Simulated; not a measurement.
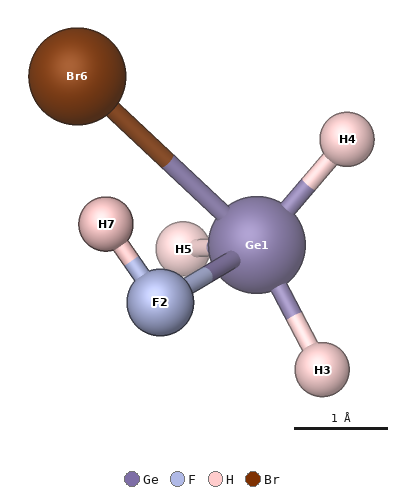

Figure 1. The starting structure (ball-and-stick view, seen at a tilt; atoms are numbered from 1 in the order of the input). Sticks mark near contacts. Bond lengths as drawn: Br–Ge 2.79 Å, F–Ge 2.07 Å, F–H 1.03 Å and Ge–H 1.52 to 1.54 Å.

## GeH4BrF: molecular dynamics (part 1 of 4)

System: GeH4BrF.
Method: RKS PBE0-D4/def2-mTZVP.

It belongs to a series of runs on one base structure; here: dynamics from the highest image of the converged band. Figures and captions count atoms from 1; the log counts them from 0 in places.

### Input file
```yaml
crystal:
  periodic: [false, false, false]
  atoms:
    - { symbol: Ge, position_ang: [-0.143667, -1.0e-06, -0.154423] }
    - { symbol: F, position_ang: [-0.052921, -2.3e-05, 1.91241] }
    - { symbol: H, position_ang: [1.38728, 0.0, 0.007701] }
    - { symbol: H, position_ang: [-0.599388, 1.318724, -0.768814] }
    - { symbol: H, position_ang: [-0.599392, -1.31872, -0.768824] }
    - { symbol: Br, position_ang: [-2.657393, -1.6e-05, 1.061244] }
    - { symbol: H, position_ang: [-1.081016, 3.6e-05, 2.020404] }
basis:
  gaussian: { orbitals: def2-mTZVP }
hamiltonian:
  xc: pbe0
  dispersion: d4
md:
  timestep: 0.5
  n_steps: 200
  ensemble: nve
  temperature: 100.0
  initial_velocities: maxwell_boltzmann
  seed: 10358
```

Command:
```bash
dft run input.yaml --threads 2 --pin off --max-ram 3072MiB --backend cpu --events-out ev --progress --plain --runs-dir out
```

### What the program printed
```
Engine: dft, aarch64-unknown-linux-gnu
Functional definition: PBE0
  parameter a = 0.25
  parameter kappa = 0.804
  parameter beta = 0.06672455060314922
  exchange = (1 - a)*pbe_x(kappa = kappa, mu = beta*pi^2/3) + a*exact_x
  correlation = pbe_c(beta = beta)
1014 factors; integrals over basis functions are off by at most 6.2e-4 eV
mean field evaluation 1: about -129328.0828 eV, gradient 3.2e1 eV
mean field evaluation 2: about -129326.7703 eV, gradient 4.6e1 eV
mean field evaluation 4: about -129329.3883 eV, gradient 2.3e0 eV
mean field evaluation 8: about -129329.4036 eV, gradient 8.3e-2 eV
mean field evaluation 16: about -129329.4036 eV, gradient 1.1e-5 eV
mean field -129329.40358990 eV, -4752.7679193107 hartree, gradient 1.1e-5 eV, S^2 0.000000; 0 other end points of the search recorded, 0 dependent functions left out
the calculation of the forces begins
reference -129329.40361712 eV, -4752.7679203109 hartree; 40, 40 occupied and 63, 63 virtual orbitals, 1014 factors
md step     0: t =     0.00 fs  T =   100.0 K  F+E_penalty+E_count = -129329.50820757 eV  E_kin = 0.064630 eV  conserved = -129329.44357757 eV  (27 SCF iters)
these checks for a lower state are left out or cut short: starts, cluster_reference, orbital_swaps, neighbouring_geometries, increment
1014 factors; integrals over basis functions are off by at most 6.2e-4 eV
mean field -129329.40343139 eV, -4752.7679134854 hartree, gradient 2.5e-5 eV, S^2 0.000000; 0 other end points of the search recorded, 0 dependent functions left out
the calculation of the forces begins
reference -129329.40345862 eV, -4752.7679144860 hartree; 40, 40 occupied and 63, 63 virtual orbitals, 1014 factors
md step     1: t =     0.50 fs  T =    99.7 K  F+E_penalty+E_count = -129329.50801648 eV  E_kin = 0.064438 eV  conserved = -129329.44357839 eV  (23 SCF iters)
[... from here on the SCF iterations and repeated set-up lines of each step are left out, up to the last step ...]
md step     2: t =     1.00 fs  T =    98.1 K  F+E_penalty+E_count = -129329.50696850 eV  E_kin = 0.063393 eV  conserved = -129329.44357511 eV  (23 SCF iters)
md step     3: t =     1.50 fs  T =    95.2 K  F+E_penalty+E_count = -129329.50512116 eV  E_kin = 0.061553 eV  conserved = -129329.44356826 eV  (23 SCF iters)
md step     4: t =     2.00 fs  T =    91.3 K  F+E_penalty+E_count = -129329.50258842 eV  E_kin = 0.059030 eV  conserved = -129329.44355877 eV  (23 SCF iters)
md step     5: t =     2.50 fs  T =    86.6 K  F+E_penalty+E_count = -129329.49952587 eV  E_kin = 0.055978 eV  conserved = -129329.44354781 eV  (23 SCF iters)
md step     6: t =     3.00 fs  T =    81.3 K  F+E_penalty+E_count = -129329.49611201 eV  E_kin = 0.052575 eV  conserved = -129329.44353662 eV  (23 SCF iters)
md step     7: t =     3.50 fs  T =    75.8 K  F+E_penalty+E_count = -129329.49252848 eV  E_kin = 0.049002 eV  conserved = -129329.44352626 eV  (23 SCF iters)
md step     8: t =     4.00 fs  T =    70.3 K  F+E_penalty+E_count = -129329.48894217 eV  E_kin = 0.045424 eV  conserved = -129329.44351778 eV  (24 SCF iters)
md step     9: t =     4.50 fs  T =    65.0 K  F+E_penalty+E_count = -129329.48549001 eV  E_kin = 0.041978 eV  conserved = -129329.44351173 eV  (23 SCF iters)
md step    10: t =     5.00 fs  T =    60.0 K  F+E_penalty+E_count = -129329.48226894 eV  E_kin = 0.038760 eV  conserved = -129329.44350851 eV  (24 SCF iters)
md step    11: t =     5.50 fs  T =    55.4 K  F+E_penalty+E_count = -129329.47933034 eV  E_kin = 0.035822 eV  conserved = -129329.44350814 eV  (24 SCF iters)
md step    12: t =     6.00 fs  T =    51.3 K  F+E_penalty+E_count = -129329.47667993 eV  E_kin = 0.033170 eV  conserved = -129329.44351033 eV  (23 SCF iters)
md step    13: t =     6.50 fs  T =    47.6 K  F+E_penalty+E_count = -129329.47428261 eV  E_kin = 0.030768 eV  conserved = -129329.44351451 eV  (24 SCF iters)
md step    14: t =     7.00 fs  T =    44.2 K  F+E_penalty+E_count = -129329.47207233 eV  E_kin = 0.028553 eV  conserved = -129329.44351983 eV  (23 SCF iters)
md step    15: t =     7.50 fs  T =    40.9 K  F+E_penalty+E_count = -129329.46996676 eV  E_kin = 0.026442 eV  conserved = -129329.44352508 eV  (23 SCF iters)
md step    16: t =     8.00 fs  T =    37.7 K  F+E_penalty+E_count = -129329.46788639 eV  E_kin = 0.024358 eV  conserved = -129329.44352888 eV  (23 SCF iters)
md step    17: t =     8.50 fs  T =    34.4 K  F+E_penalty+E_count = -129329.46577654 eV  E_kin = 0.022247 eV  conserved = -129329.44352982 eV  (23 SCF iters)
md step    18: t =     9.00 fs  T =    31.1 K  F+E_penalty+E_count = -129329.46362952 eV  E_kin = 0.020103 eV  conserved = -129329.44352674 eV  (23 SCF iters)
md step    19: t =     9.50 fs  T =    27.8 K  F+E_penalty+E_count = -129329.46150204 eV  E_kin = 0.017983 eV  conserved = -129329.44351913 eV  (23 SCF iters)
md step    20: t =    10.00 fs  T =    24.8 K  F+E_penalty+E_count = -129329.45952204 eV  E_kin = 0.016015 eV  conserved = -129329.44350753 eV  (23 SCF iters)
md step    21: t =    10.50 fs  T =    22.3 K  F+E_penalty+E_count = -129329.45787875 eV  E_kin = 0.014385 eV  conserved = -129329.44349375 eV  (24 SCF iters)
md step    22: t =    11.00 fs  T =    20.6 K  F+E_penalty+E_count = -129329.45679329 eV  E_kin = 0.013313 eV  conserved = -129329.44348068 eV  (23 SCF iters)
md step    23: t =    11.50 fs  T =    20.1 K  F+E_penalty+E_count = -129329.45647305 eV  E_kin = 0.013001 eV  conserved = -129329.44347166 eV  (27 SCF iters)
md step    24: t =    12.00 fs  T =    21.0 K  F+E_penalty+E_count = -129329.45705986 eV  E_kin = 0.013590 eV  conserved = -129329.44346948 eV  (20 SCF iters)
md step    25: t =    12.50 fs  T =    23.4 K  F+E_penalty+E_count = -129329.45858730 eV  E_kin = 0.015112 eV  conserved = -129329.44347541 eV  (20 SCF iters)
md step    26: t =    13.00 fs  T =    27.0 K  F+E_penalty+E_count = -129329.46096155 eV  E_kin = 0.017473 eV  conserved = -129329.44348869 eV  (23 SCF iters)
md step    27: t =    13.50 fs  T =    31.7 K  F+E_penalty+E_count = -129329.46397314 eV  E_kin = 0.020466 eV  conserved = -129329.44350674 eV  (23 SCF iters)
md step    28: t =    14.00 fs  T =    36.8 K  F+E_penalty+E_count = -129329.46733667 eV  E_kin = 0.023811 eV  conserved = -129329.44352604 eV  (24 SCF iters)
md step    29: t =    14.50 fs  T =    42.1 K  F+E_penalty+E_count = -129329.47074575 eV  E_kin = 0.027203 eV  conserved = -129329.44354311 eV  (24 SCF iters)
md step    30: t =    15.00 fs  T =    47.0 K  F+E_penalty+E_count = -129329.47392735 eV  E_kin = 0.030372 eV  conserved = -129329.44355542 eV  (23 SCF iters)
md step    31: t =    15.50 fs  T =    51.2 K  F+E_penalty+E_count = -129329.47668186 eV  E_kin = 0.033120 eV  conserved = -129329.44356184 eV  (24 SCF iters)
md step    32: t =    16.00 fs  T =    54.7 K  F+E_penalty+E_count = -129329.47890221 eV  E_kin = 0.035340 eV  conserved = -129329.44356254 eV  (24 SCF iters)
md step    33: t =    16.50 fs  T =    57.3 K  F+E_penalty+E_count = -129329.48057247 eV  E_kin = 0.037014 eV  conserved = -129329.44355872 eV  (24 SCF iters)
md step    34: t =    17.00 fs  T =    59.1 K  F+E_penalty+E_count = -129329.48175051 eV  E_kin = 0.038199 eV  conserved = -129329.44355188 eV  (23 SCF iters)
md step    35: t =    17.50 fs  T =    60.3 K  F+E_penalty+E_count = -129329.48254295 eV  E_kin = 0.038999 eV  conserved = -129329.44354387 eV  (23 SCF iters)
md step    36: t =    18.00 fs  T =    61.2 K  F+E_penalty+E_count = -129329.48307694 eV  E_kin = 0.039541 eV  conserved = -129329.44353625 eV  (23 SCF iters)
md step    37: t =    18.50 fs  T =    61.8 K  F+E_penalty+E_count = -129329.48347500 eV  E_kin = 0.039945 eV  conserved = -129329.44353023 eV  (23 SCF iters)
md step    38: t =    19.00 fs  T =    62.4 K  F+E_penalty+E_count = -129329.48383494 eV  E_kin = 0.040308 eV  conserved = -129329.44352670 eV  (23 SCF iters)
md step    39: t =    19.50 fs  T =    63.0 K  F+E_penalty+E_count = -129329.48421602 eV  E_kin = 0.040690 eV  conserved = -129329.44352596 eV  (23 SCF iters)
md step    40: t =    20.00 fs  T =    63.6 K  F+E_penalty+E_count = -129329.48463226 eV  E_kin = 0.041104 eV  conserved = -129329.44352798 eV  (23 SCF iters)
md step    41: t =    20.50 fs  T =    64.2 K  F+E_penalty+E_count = -129329.48505211 eV  E_kin = 0.041520 eV  conserved = -129329.44353246 eV  (23 SCF iters)
md step    42: t =    21.00 fs  T =    64.8 K  F+E_penalty+E_count = -129329.48540348 eV  E_kin = 0.041865 eV  conserved = -129329.44353879 eV  (23 SCF iters)
md step    43: t =    21.50 fs  T =    65.0 K  F+E_penalty+E_count = -129329.48558382 eV  E_kin = 0.042038 eV  conserved = -129329.44354609 eV  (23 SCF iters)
md step    44: t =    22.00 fs  T =    64.9 K  F+E_penalty+E_count = -129329.48547409 eV  E_kin = 0.041921 eV  conserved = -129329.44355334 eV  (23 SCF iters)
md step    45: t =    22.50 fs  T =    64.1 K  F+E_penalty+E_count = -129329.48495555 eV  E_kin = 0.041396 eV  conserved = -129329.44355941 eV  (24 SCF iters)
md step    46: t =    23.00 fs  T =    62.5 K  F+E_penalty+E_count = -129329.48392831 eV  E_kin = 0.040365 eV  conserved = -129329.44356314 eV  (24 SCF iters)
md step    47: t =    23.50 fs  T =    60.0 K  F+E_penalty+E_count = -129329.48232999 eV  E_kin = 0.038767 eV  conserved = -129329.44356349 eV  (27 SCF iters)
md step    48: t =    24.00 fs  T =    56.6 K  F+E_penalty+E_count = -129329.48015248 eV  E_kin = 0.036593 eV  conserved = -129329.44355967 eV  (24 SCF iters)
md step    49: t =    24.50 fs  T =    52.5 K  F+E_penalty+E_count = -129329.47745360 eV  E_kin = 0.033902 eV  conserved = -129329.44355149 eV  (24 SCF iters)
md step    50: t =    25.00 fs  T =    47.7 K  F+E_penalty+E_count = -129329.47436024 eV  E_kin = 0.030821 eV  conserved = -129329.44353946 eV  (24 SCF iters)
md step    51: t =    25.50 fs  T =    42.6 K  F+E_penalty+E_count = -129329.47105972 eV  E_kin = 0.027535 eV  conserved = -129329.44352491 eV  (22 SCF iters)
md step    52: t =    26.00 fs  T =    37.5 K  F+E_penalty+E_count = -129329.46777829 eV  E_kin = 0.024268 eV  conserved = -129329.44351002 eV  (23 SCF iters)
md step    53: t =    26.50 fs  T =    32.9 K  F+E_penalty+E_count = -129329.46474817 eV  E_kin = 0.021251 eV  conserved = -129329.44349720 eV  (23 SCF iters)
md step    54: t =    27.00 fs  T =    28.9 K  F+E_penalty+E_count = -129329.46216971 eV  E_kin = 0.018681 eV  conserved = -129329.44348860 eV  (23 SCF iters)
md step    55: t =    27.50 fs  T =    25.8 K  F+E_penalty+E_count = -129329.46017742 eV  E_kin = 0.016692 eV  conserved = -129329.44348559 eV  (23 SCF iters)
md step    56: t =    28.00 fs  T =    23.7 K  F+E_penalty+E_count = -129329.45881918 eV  E_kin = 0.015331 eV  conserved = -129329.44348822 eV  (23 SCF iters)
md step    57: t =    28.50 fs  T =    22.5 K  F+E_penalty+E_count = -129329.45805509 eV  E_kin = 0.014560 eV  conserved = -129329.44349525 eV  (23 SCF iters)
md step    58: t =    29.00 fs  T =    22.1 K  F+E_penalty+E_count = -129329.45777622 eV  E_kin = 0.014272 eV  conserved = -129329.44350454 eV  (23 SCF iters)
md step    59: t =    29.50 fs  T =    22.2 K  F+E_penalty+E_count = -129329.45783756 eV  E_kin = 0.014324 eV  conserved = -129329.44351366 eV  (24 SCF iters)
md step    60: t =    30.00 fs  T =    22.6 K  F+E_penalty+E_count = -129329.45809546 eV  E_kin = 0.014575 eV  conserved = -129329.44352058 eV  (24 SCF iters)
md step    61: t =    30.50 fs  T =    23.1 K  F+E_penalty+E_count = -129329.45843977 eV  E_kin = 0.014916 eV  conserved = -129329.44352396 eV  (24 SCF iters)
md step    62: t =    31.00 fs  T =    23.7 K  F+E_penalty+E_count = -129329.45881414 eV  E_kin = 0.015291 eV  conserved = -129329.44352355 eV  (24 SCF iters)
md step    63: t =    31.50 fs  T =    24.3 K  F+E_penalty+E_count = -129329.45922124 eV  E_kin = 0.015701 eV  conserved = -129329.44351988 eV  (24 SCF iters)
md step    64: t =    32.00 fs  T =    25.1 K  F+E_penalty+E_count = -129329.45971486 eV  E_kin = 0.016201 eV  conserved = -129329.44351409 eV  (24 SCF iters)
md step    65: t =    32.50 fs  T =    26.1 K  F+E_penalty+E_count = -129329.46038255 eV  E_kin = 0.016875 eV  conserved = -129329.44350764 eV  (24 SCF iters)
md step    66: t =    33.00 fs  T =    27.6 K  F+E_penalty+E_count = -129329.46132344 eV  E_kin = 0.017821 eV  conserved = -129329.44350195 eV  (24 SCF iters)
md step    67: t =    33.50 fs  T =    29.6 K  F+E_penalty+E_count = -129329.46262579 eV  E_kin = 0.019128 eV  conserved = -129329.44349820 eV  (23 SCF iters)
md step    68: t =    34.00 fs  T =    32.3 K  F+E_penalty+E_count = -129329.46434783 eV  E_kin = 0.020851 eV  conserved = -129329.44349722 eV  (23 SCF iters)
md step    69: t =    34.50 fs  T =    35.6 K  F+E_penalty+E_count = -129329.46650414 eV  E_kin = 0.023005 eV  conserved = -129329.44349951 eV  (23 SCF iters)
md step    70: t =    35.00 fs  T =    39.5 K  F+E_penalty+E_count = -129329.46905862 eV  E_kin = 0.025554 eV  conserved = -129329.44350490 eV  (23 SCF iters)
md step    71: t =    35.50 fs  T =    44.0 K  F+E_penalty+E_count = -129329.47192554 eV  E_kin = 0.028413 eV  conserved = -129329.44351292 eV  (27 SCF iters)
md step    72: t =    36.00 fs  T =    48.7 K  F+E_penalty+E_count = -129329.47497702 eV  E_kin = 0.031454 eV  conserved = -129329.44352265 eV  (23 SCF iters)
md step    73: t =    36.50 fs  T =    53.4 K  F+E_penalty+E_count = -129329.47805726 eV  E_kin = 0.034524 eV  conserved = -129329.44353305 eV  (23 SCF iters)
md step    74: t =    37.00 fs  T =    58.0 K  F+E_penalty+E_count = -129329.48100035 eV  E_kin = 0.037458 eV  conserved = -129329.44354275 eV  (23 SCF iters)
md step    75: t =    37.50 fs  T =    62.0 K  F+E_penalty+E_count = -129329.48365110 eV  E_kin = 0.040101 eV  conserved = -129329.44355051 eV  (23 SCF iters)
md step    76: t =    38.00 fs  T =    65.5 K  F+E_penalty+E_count = -129329.48588460 eV  E_kin = 0.042329 eV  conserved = -129329.44355530 eV  (23 SCF iters)
md step    77: t =    38.50 fs  T =    68.2 K  F+E_penalty+E_count = -129329.48762226 eV  E_kin = 0.044066 eV  conserved = -129329.44355640 eV  (23 SCF iters)
md step    78: t =    39.00 fs  T =    70.1 K  F+E_penalty+E_count = -129329.48884150 eV  E_kin = 0.045287 eV  conserved = -129329.44355404 eV  (23 SCF iters)
md step    79: t =    39.50 fs  T =    71.2 K  F+E_penalty+E_count = -129329.48957529 eV  E_kin = 0.046027 eV  conserved = -129329.44354872 eV  (23 SCF iters)
md step    80: t =    40.00 fs  T =    71.7 K  F+E_penalty+E_count = -129329.48990297 eV  E_kin = 0.046361 eV  conserved = -129329.44354164 eV  (23 SCF iters)
md step    81: t =    40.50 fs  T =    71.8 K  F+E_penalty+E_count = -129329.48993170 eV  E_kin = 0.046397 eV  conserved = -129329.44353431 eV  (23 SCF iters)
md step    82: t =    41.00 fs  T =    71.6 K  F+E_penalty+E_count = -129329.48977293 eV  E_kin = 0.046245 eV  conserved = -129329.44352831 eV  (23 SCF iters)
md step    83: t =    41.50 fs  T =    71.2 K  F+E_penalty+E_count = -129329.48951868 eV  E_kin = 0.045994 eV  conserved = -129329.44352480 eV  (23 SCF iters)
md step    84: t =    42.00 fs  T =    70.7 K  F+E_penalty+E_count = -129329.48922364 eV  E_kin = 0.045699 eV  conserved = -129329.44352429 eV  (23 SCF iters)
md step    85: t =    42.50 fs  T =    70.2 K  F+E_penalty+E_count = -129329.48889696 eV  E_kin = 0.045370 eV  conserved = -129329.44352655 eV  (23 SCF iters)
md step    86: t =    43.00 fs  T =    69.6 K  F+E_penalty+E_count = -129329.48850553 eV  E_kin = 0.044975 eV  conserved = -129329.44353073 eV  (24 SCF iters)
md step    87: t =    43.50 fs  T =    68.8 K  F+E_penalty+E_count = -129329.48798689 eV  E_kin = 0.044451 eV  conserved = -129329.44353558 eV  (24 SCF iters)
md step    88: t =    44.00 fs  T =    67.7 K  F+E_penalty+E_count = -129329.48726820 eV  E_kin = 0.043728 eV  conserved = -129329.44353980 eV  (23 SCF iters)
md step    89: t =    44.50 fs  T =    66.1 K  F+E_penalty+E_count = -129329.48628596 eV  E_kin = 0.042744 eV  conserved = -129329.44354231 eV  (24 SCF iters)
md step    90: t =    45.00 fs  T =    64.2 K  F+E_penalty+E_count = -129329.48500265 eV  E_kin = 0.041460 eV  conserved = -129329.44354249 eV  (24 SCF iters)
md step    91: t =    45.50 fs  T =    61.7 K  F+E_penalty+E_count = -129329.48341705 eV  E_kin = 0.039877 eV  conserved = -129329.44354010 eV  (24 SCF iters)
md step    92: t =    46.00 fs  T =    58.8 K  F+E_penalty+E_count = -129329.48156800 eV  E_kin = 0.038033 eV  conserved = -129329.44353533 eV  (24 SCF iters)
md step    93: t =    46.50 fs  T =    55.7 K  F+E_penalty+E_count = -129329.47953160 eV  E_kin = 0.036003 eV  conserved = -129329.44352869 eV  (24 SCF iters)
md step    94: t =    47.00 fs  T =    52.4 K  F+E_penalty+E_count = -129329.47741358 eV  E_kin = 0.033893 eV  conserved = -129329.44352094 eV  (23 SCF iters)
md step    95: t =    47.50 fs  T =    49.2 K  F+E_penalty+E_count = -129329.47533797 eV  E_kin = 0.031825 eV  conserved = -129329.44351279 eV  (27 SCF iters)
md step    96: t =    48.00 fs  T =    46.3 K  F+E_penalty+E_count = -129329.47343454 eV  E_kin = 0.029929 eV  conserved = -129329.44350512 eV  (23 SCF iters)
md step    97: t =    48.50 fs  T =    43.8 K  F+E_penalty+E_count = -129329.47182541 eV  E_kin = 0.028327 eV  conserved = -129329.44349867 eV  (23 SCF iters)
md step    98: t =    49.00 fs  T =    42.0 K  F+E_penalty+E_count = -129329.47061296 eV  E_kin = 0.027119 eV  conserved = -129329.44349411 eV  (24 SCF iters)
md step    99: t =    49.50 fs  T =    40.8 K  F+E_penalty+E_count = -129329.46986974 eV  E_kin = 0.026378 eV  conserved = -129329.44349185 eV  (23 SCF iters)
md step   100: t =    50.00 fs  T =    40.4 K  F+E_penalty+E_count = -129329.46963164 eV  E_kin = 0.026140 eV  conserved = -129329.44349209 eV  (23 SCF iters)
md step   101: t =    50.50 fs  T =    40.8 K  F+E_penalty+E_count = -129329.46989488 eV  E_kin = 0.026400 eV  conserved = -129329.44349475 eV  (23 SCF iters)
md step   102: t =    51.00 fs  T =    42.0 K  F+E_penalty+E_count = -129329.47061726 eV  E_kin = 0.027118 eV  conserved = -129329.44349950 eV  (23 SCF iters)
md step   103: t =    51.50 fs  T =    43.7 K  F+E_penalty+E_count = -129329.47172339 eV  E_kin = 0.028218 eV  conserved = -129329.44350583 eV  (23 SCF iters)
md step   104: t =    52.00 fs  T =    45.8 K  F+E_penalty+E_count = -129329.47311323 eV  E_kin = 0.029600 eV  conserved = -129329.44351299 eV  (23 SCF iters)
md step   105: t =    52.50 fs  T =    48.2 K  F+E_penalty+E_count = -129329.47467341 eV  E_kin = 0.031153 eV  conserved = -129329.44352027 eV  (23 SCF iters)
md step   106: t =    53.00 fs  T =    50.7 K  F+E_penalty+E_count = -129329.47628940 eV  E_kin = 0.032763 eV  conserved = -129329.44352689 eV  (23 SCF iters)
md step   107: t =    53.50 fs  T =    53.1 K  F+E_penalty+E_count = -129329.47785775 eV  E_kin = 0.034326 eV  conserved = -129329.44353215 eV  (23 SCF iters)
```

The PBE0-D4/def2-mTZVP dynamics run behind this (7 atoms in its input) needed 8.9 min of wall time on 2 threads of Arm Neoverse V1, with a peak memory of 0.21 GiB. The host was shared with other jobs. The program was a development build.
